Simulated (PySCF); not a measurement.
Geometry relaxation, with input and output: CH₃ClO₂Si

System: CH₃ClO₂Si, SMILES [SiH3]Cl.O=C=O.
Method: PBE0-D3(BJ)/def2-SVPD geometry optimisation, gas phase (PySCF 2.14.0).

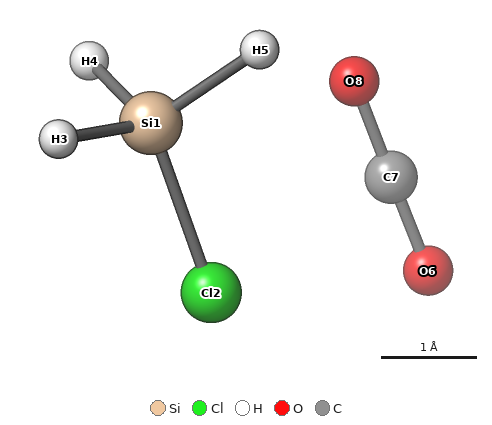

*The structure as given in the input (ball-and-stick view, seen at a tilt; atoms are numbered from 1 in the order of the input).*

Bond lengths as drawn: Cl–Si 1.99 Å, C–O 1.13 to 1.15 Å and H–Si 1.46 to 1.49 Å.

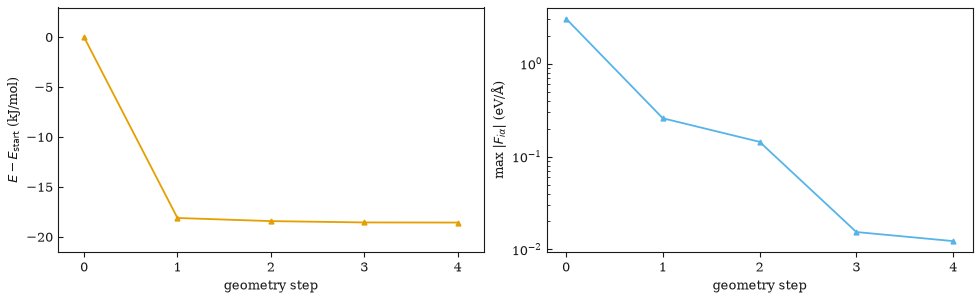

*Progress of the relaxation, step by step (steps are counted from 0).*

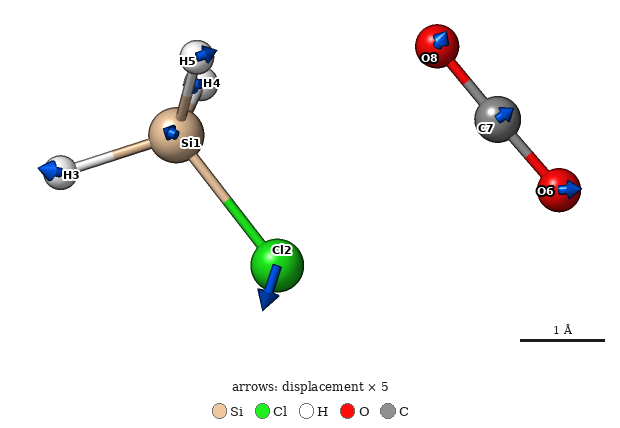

*The starting structure with the displacements as blue arrows, magnified 5 times (ball-and-stick view, seen on its broad side). The two geometries are laid on each other by the best rigid fit.*

The largest move after the best rigid fit is that of Cl2, 0.12 Å. By element the largest moves are Cl 0.12 Å, H 0.07 Å, O 0.06 Å, C 0.05 Å, Si 0.04 Å. Among the contacts that change: Si1–Cl2 1.989 → 2.089 Å, O6–C7 1.128 → 1.158 Å, Si1–H3 1.461 → 1.487 Å, C7–O8 1.145 → 1.161 Å. Among the angles that change: Cl2–Si1–H3 109.6° → 107.3°. After 4 geometry steps the energy has fallen by 18.6 kJ/mol. The largest force component goes from 3.1 to 0.012 eV/Å. (Atoms are counted from 1 in the order of the input.)

The input and output of the run follow.

## The input
```
{"job": {"xc": "PBE0", "basis": "def2-SVPD", "d3": "d3bj", "grid": 2, "kind": "geom", "shake": 0.01}, "charge": 0, "multiplicity": 1, "parts": [{"atoms": "0-4", "charge": 0, "multiplicity": 1}, {"atoms": "5-7", "charge": 0, "multiplicity": 1}]}
Si    -0.238005    -0.008117    -0.185113
Cl     1.384533    -0.629125     0.783884
H     -0.294196    -0.639187    -1.501831
H     -0.121344     1.465288    -0.336938
H     -1.422857    -0.373964     0.590478
O      1.706668     0.861631     3.938807
C      0.798354     1.169954     3.344671
O     -0.125968     1.506241     2.758374
```

The first line tells a small driver script what to run in PySCF; the rest is the geometry in Å.

Run as:
```bash
OMP_NUM_THREADS=1 python <driver script> task.json out
```

## What the program printed
```
step   0  E = -939.28149333  max force = 0.059346
step   1  E = -939.28838887  max force = 0.005023
step   2  E = -939.28850799  max force = 0.002801
step   3  E = -939.28855874  max force = 0.000300
step   4  E = -939.28856318  max force = 0.000239
optimisation converged
```

## Trajectory as extended XYZ (Å, eV, eV/Å), 5 frames, from step=0 to step=4
```
8
Properties=species:S:1:pos:R:3:forces:R:3 step=0 energy=-25559.15130
Si   -0.2380   -0.0081   -0.1851   -1.3044   1.0724  -0.7775
Cl    1.3845   -0.6291    0.7839    1.7712  -0.7925   0.9591
H    -0.2942   -0.6392   -1.5018    0.0319  -0.2692  -0.4773
H    -0.1213    1.4653   -0.3369   -0.0781   0.0403  -0.0267
H    -1.4229   -0.3740    0.5905   -0.3932  -0.0983   0.2619
O     1.7067    0.8616    3.9388    3.0517  -1.0951   1.9817
C     0.7984    1.1700    3.3447   -1.3794   0.5693  -0.8670
O    -0.1260    1.5062    2.7584   -1.6997   0.5732  -1.0541
8
Properties=species:S:1:pos:R:3:forces:R:3 step=1 energy=-25559.33893
Si   -0.0797    0.0568   -0.1311    0.2261  -0.1760   0.1224
Cl    1.6402   -0.6264    0.8799   -0.2583   0.1291  -0.1223
H    -0.0878   -0.6188   -1.4567   -0.0166   0.0255   0.0138
H     0.0262    1.5293   -0.2750    0.0179   0.0340  -0.0021
H    -1.2647   -0.3283    0.6784    0.0123  -0.0041  -0.0116
O     1.6688    0.8993    4.1445    0.0209   0.0052   0.0382
C     0.7397    1.2193    3.5327   -0.0601   0.0117  -0.0557
O    -0.1971    1.5482    2.9292    0.0577  -0.0255   0.0172
8
Properties=species:S:1:pos:R:3:forces:R:3 step=2 energy=-25559.34218
Si   -0.0822    0.0548   -0.1323    0.1440  -0.0556   0.0926
Cl    1.6282   -0.6135    0.8864   -0.1334   0.0584  -0.0716
H    -0.0895   -0.6178   -1.4580   -0.0074   0.0055  -0.0054
H     0.0261    1.5292   -0.2754   -0.0051   0.0000  -0.0083
H    -1.2672   -0.3314    0.6750   -0.0102  -0.0048  -0.0099
O     1.6672    0.9057    4.1569    0.0113   0.0038   0.0238
C     0.7435    1.2172    3.5323   -0.0237   0.0049  -0.0248
O    -0.1879    1.5384    2.9171    0.0246  -0.0122   0.0035
8
Properties=species:S:1:pos:R:3:forces:R:3 step=3 energy=-25559.34356
Si   -0.0843    0.0539   -0.1316    0.0055   0.0154   0.0123
Cl    1.6155   -0.6014    0.8921    0.0085  -0.0098  -0.0014
H    -0.0888   -0.6163   -1.4585    0.0031  -0.0052  -0.0065
H     0.0199    1.5286   -0.2788   -0.0124  -0.0024  -0.0045
H    -1.2741   -0.3351    0.6675   -0.0088  -0.0012  -0.0062
O     1.6648    0.9157    4.1752   -0.0016   0.0025   0.0032
C     0.7490    1.2153    3.5328    0.0096  -0.0001   0.0095
O    -0.1746    1.5254    2.9013   -0.0040   0.0008  -0.0066
8
Properties=species:S:1:pos:R:3:forces:R:3 step=4 energy=-25559.34368
Si   -0.0848    0.0537   -0.1320   -0.0088   0.0099  -0.0042
Cl    1.6146   -0.6020    0.8911    0.0123  -0.0074   0.0045
H    -0.0874   -0.6166   -1.4591    0.0030  -0.0022  -0.0030
H     0.0159    1.5286   -0.2803   -0.0063  -0.0025  -0.0002
H    -1.2763   -0.3366    0.6642   -0.0033  -0.0012  -0.0028
O     1.6643    0.9183    4.1800   -0.0013   0.0021   0.0022
C     0.7502    1.2159    3.5342    0.0057   0.0005   0.0066
O    -0.1718    1.5239    2.8992   -0.0014   0.0008  -0.0033
```

## Summary

- outcome: converged
- total energy: −939.288563 hartree
- dipole moment: 1.61 D
- point group: C1
- hardware: 1 CPU thread, shared host
- wall time: 34 s
- peak memory: 0.61 GiB

Hardware: one thread of Arm Neoverse V1. The machine was shared with other jobs.
